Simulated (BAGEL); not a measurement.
# C3H4BO+ (SMILES BOc1c[cH+]1) at HF/6-31G(d) (density fitting with qzvpp-jkfit, spherical functions)

Aim: the vertical ionisation energy of C3H4BO+ at HF/6-31G* (density fitting with qzvpp-jkfit, spherical functions), from 2 runs. 

The calculation is run with BAGEL 1.2.2.

1 further run of the same task is left out (set aside as unsound or not needed).

## Step 1: The molecule

The species is C3H4BO+ (9 atoms), meant as a singlet with charge +1. As SMILES, `BOc1c[cH+]1`. Geometry: relaxed at GFN2-xTB. This is one conformer, not always the lowest.

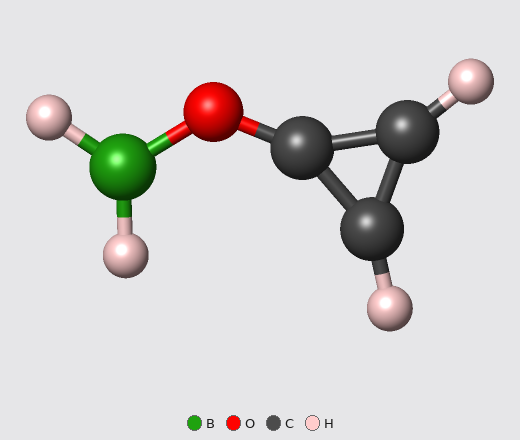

Viewed from a chosen angle; boron green, oxygen red, carbon dark grey, hydrogen pink.

## Step 2: A single-point energy at HF/6-31G(d) (density fitting with qzvpp-jkfit, spherical functions)

calc.json

```json
{ "bagel": [

{
  "title": "molecule",
  "basis": "6-31gs.json",
  "df_basis": "qzvpp-jkfit",
  "angstrom": true,
  "geometry": [
    { "atom": "B", "xyz": [      -0.242950,       0.881770,       1.737170 ] },
    { "atom": "O", "xyz": [      -0.107640,       1.044060,       0.353130 ] },
    { "atom": "C", "xyz": [       0.042650,       0.127440,      -0.489370 ] },
    { "atom": "C", "xyz": [       0.179230,      -1.220260,      -0.849210 ] },
    { "atom": "C", "xyz": [       0.203160,      -0.256700,      -1.820990 ] },
    { "atom": "H", "xyz": [      -0.366030,       1.878000,       2.324820 ] },
    { "atom": "H", "xyz": [      -0.227610,      -0.187800,       2.207470 ] },
    { "atom": "H", "xyz": [       0.232570,      -2.261910,      -0.603970 ] },
    { "atom": "H", "xyz": [       0.286620,      -0.004600,      -2.859040 ] }
  ]
},

{
  "title": "hf",
  "charge": 1
},

{
  "title": "print",
  "file": "orbitals.molden",
  "orbitals": true
}

]}
```

The basis set 6-31G* is read from a file made from the Basis Set Exchange's data (not shown).

Launch:

```sh
BAGEL_NUM_THREADS=1 BAGEL calc.json > calc.out
```

Standard output:

```text
* using 1 threads per process

  ===============================================================
  ===============================================================

  *** Geometry ***

  { "atom" : "B", "xyz" : [     -0.459109,      1.666304,      3.282776 ] },
  { "atom" : "O", "xyz" : [     -0.203410,      1.972987,      0.667319 ] },
  { "atom" : "C", "xyz" : [      0.080597,      0.240827,     -0.924775 ] },
  { "atom" : "C", "xyz" : [      0.338696,     -2.305957,     -1.604774 ] },
  { "atom" : "C", "xyz" : [      0.383917,     -0.485093,     -3.441172 ] },
  { "atom" : "H", "xyz" : [     -0.691696,      3.548906,      4.393273 ] },
  { "atom" : "H", "xyz" : [     -0.430121,     -0.354891,      4.171514 ] },
  { "atom" : "H", "xyz" : [      0.439494,     -4.274390,     -1.141338 ] },
  { "atom" : "H", "xyz" : [      0.541633,     -0.008693,     -5.402803 ] },

  Number of auxiliary basis functions:      449

  Since a DF basis is specified, we compute 2- and 3-index integrals:
    o Being stored without compression. Storage requirement is 0.022 GB

  Number of basis functions:       78
  Number of electrons      :       35

    * METHOD: MOLECULE                             0.33

  *** RHF ***

  === Nuclear Repulsion ===
   141.5049730475

      * DIIS with orbital gradients will be used.

  === RHF iteration (6-31gs.json) ===
      0       -215.04017792          0.01649598           0.06
      1       -215.14014758          0.00912130           0.06
      2       -215.16769849          0.00215486           0.06
      3       -215.16998305          0.00031821           0.06
      4       -215.17003116          0.00012211           0.06
      5       -215.17003795          0.00002206           0.06
      6       -215.17003831          0.00000569           0.06
      7       -215.17003834          0.00000190           0.06
      8       -215.17003834          0.00000071           0.06
      9       -215.17003834          0.00000030           0.06
     10       -215.17003834          0.00000012           0.06
     11       -215.17003834          0.00000006           0.06
     12       -215.17003834          0.00000002           0.06
     13       -215.17003834          0.00000001           0.06
    * SCF iteration converged.

    * Permanent dipole moment:
           (   -0.159505,     1.058857,     0.833030) a.u.

    * METHOD: HF                                   1.03

    * METHOD: PRINT                                0.04

  ===============================================================
```

It took 1.6 s on 1 thread of Arm Neoverse N1, shared host; peak memory 0.1 GiB.

## Step 3: Doublet [C3H4BO]2+

hf.json

```json
{ "bagel": [

{
  "title": "molecule",
  "basis": "6-31gs.json",
  "df_basis": "qzvpp-jkfit",
  "angstrom": "true",
  "geometry": [
    { "atom": "B", "xyz": [      -0.242950,       0.881770,       1.737170 ] },
    { "atom": "O", "xyz": [      -0.107640,       1.044060,       0.353130 ] },
    { "atom": "C", "xyz": [       0.042650,       0.127440,      -0.489370 ] },
    { "atom": "C", "xyz": [       0.179230,      -1.220260,      -0.849210 ] },
    { "atom": "C", "xyz": [       0.203160,      -0.256700,      -1.820990 ] },
    { "atom": "H", "xyz": [      -0.366030,       1.878000,       2.324820 ] },
    { "atom": "H", "xyz": [      -0.227610,      -0.187800,       2.207470 ] },
    { "atom": "H", "xyz": [       0.232570,      -2.261910,      -0.603970 ] },
    { "atom": "H", "xyz": [       0.286620,      -0.004600,      -2.859040 ] }
  ]
},

{
  "title": "uhf",
  "charge": 2,
  "nopen": 1
},

{
  "title": "print",
  "file": "orbitals.molden",
  "orbitals": "true"
}

]}
```

The basis set 6-31G* is read from a file made from the Basis Set Exchange's data (not shown).

Launch:

```sh
BAGEL_NUM_THREADS=1 BAGEL hf.json > hf.out
```

Standard output:

```text
* using 1 threads per process

  ===============================================================
  ===============================================================

  *** Geometry ***

  { "atom" : "B", "xyz" : [     -0.459109,      1.666304,      3.282776 ] },
  { "atom" : "O", "xyz" : [     -0.203410,      1.972987,      0.667319 ] },
  { "atom" : "C", "xyz" : [      0.080597,      0.240827,     -0.924775 ] },
  { "atom" : "C", "xyz" : [      0.338696,     -2.305957,     -1.604774 ] },
  { "atom" : "C", "xyz" : [      0.383917,     -0.485093,     -3.441172 ] },
  { "atom" : "H", "xyz" : [     -0.691696,      3.548906,      4.393273 ] },
  { "atom" : "H", "xyz" : [     -0.430121,     -0.354891,      4.171514 ] },
  { "atom" : "H", "xyz" : [      0.439494,     -4.274390,     -1.141338 ] },
  { "atom" : "H", "xyz" : [      0.541633,     -0.008693,     -5.402803 ] },

  Number of auxiliary basis functions:      449

  Since a DF basis is specified, we compute 2- and 3-index integrals:
    o Being stored without compression. Storage requirement is 0.022 GB

  Number of basis functions:       78
  Number of electrons      :       35

    * METHOD: MOLECULE                             0.33

  *** Open-shell HF ***

  === Nuclear Repulsion ===
   141.5049730475

      * DIIS with orbital gradients will be used.

  === UHF iteration (6-31gs.json) ===
      0       -214.31622547          0.03941524           0.12
      1       -214.44578482          0.02851010           0.12
      2       -214.47691463          0.02106733           0.12
      3       -214.51756989          0.00276124           0.12
      4       -214.52233241          0.00232581           0.12
      5       -214.52531598          0.00222620           0.12
      6       -214.53078568          0.00198306           0.12
      7       -214.53836631          0.00208584           0.12
      8       -214.53806144          0.00108495           0.12
      9       -214.53908738          0.00055338           0.12
     10       -214.53917602          0.00060412           0.12
     11       -214.53937157          0.00017997           0.12
     12       -214.53944525          0.00016597           0.12
     13       -214.53945968          0.00013223           0.12
     14       -214.53954611          0.00008646           0.12
     15       -214.53956156          0.00004245           0.12
     16       -214.53956637          0.00001841           0.12
     17       -214.53956702          0.00001046           0.12
     18       -214.53956733          0.00000711           0.12
     19       -214.53956742          0.00000493           0.12
     20       -214.53956742          0.00000407           0.12
     21       -214.53956744          0.00000348           0.12
     22       -214.53956747          0.00000304           0.12
     23       -214.53956751          0.00000225           0.12
     24       -214.53956753          0.00000166           0.12
     25       -214.53956754          0.00000143           0.12
     26       -214.53956754          0.00000130           0.12
     27       -214.53956754          0.00000115           0.12
     28       -214.53956755          0.00000089           0.12
     29       -214.53956755          0.00000068           0.12
     30       -214.53956755          0.00000055           0.12
     31       -214.53956756          0.00000037           0.12
     32       -214.53956756          0.00000017           0.12
     33       -214.53956756          0.00000007           0.12
     34       -214.53956756          0.00000005           0.12
     35       -214.53956756          0.00000003           0.12
     36       -214.53956756          0.00000002           0.12
     37       -214.53956756          0.00000001           0.12
    * SCF iteration converged.

    * S^2 (UHF) is 0.7779

    * Permanent dipole moment:
           (   -0.007750,     0.579301,    -0.292813) a.u.

    * METHOD: UHF                                  4.71

    * METHOD: PRINT                                0.04

  ===============================================================
```

Run time: 5.4 s. Hardware: 1 thread of Arm Neoverse N1, shared host; peak memory 0.1 GiB.

## Step 4: Results

At HF/6-31G* (density fitting with qzvpp-jkfit, spherical functions):

```
                                            quantity          value
                       singlet C3H4BO+: total energy  -215.17004 Eh
                        singlet C3H4BO+: HOMO energy      -18.27 eV
                        singlet C3H4BO+: LUMO energy       -2.73 eV
                      singlet C3H4BO+: HOMO–LUMO gap       15.53 eV
                    doublet [C3H4BO]2+: total energy  -214.53957 Eh
                            doublet [C3H4BO]2+: ⟨S²⟩          0.778
vertical ionisation energy (to the doublet dication)      17.156 eV
```

What this shows: Removing an electron at fixed nuclei costs 17.16 eV (1655 kJ/mol). The negative HOMO energy of the first species, 18.27 eV, lies 1.11 eV above that difference.
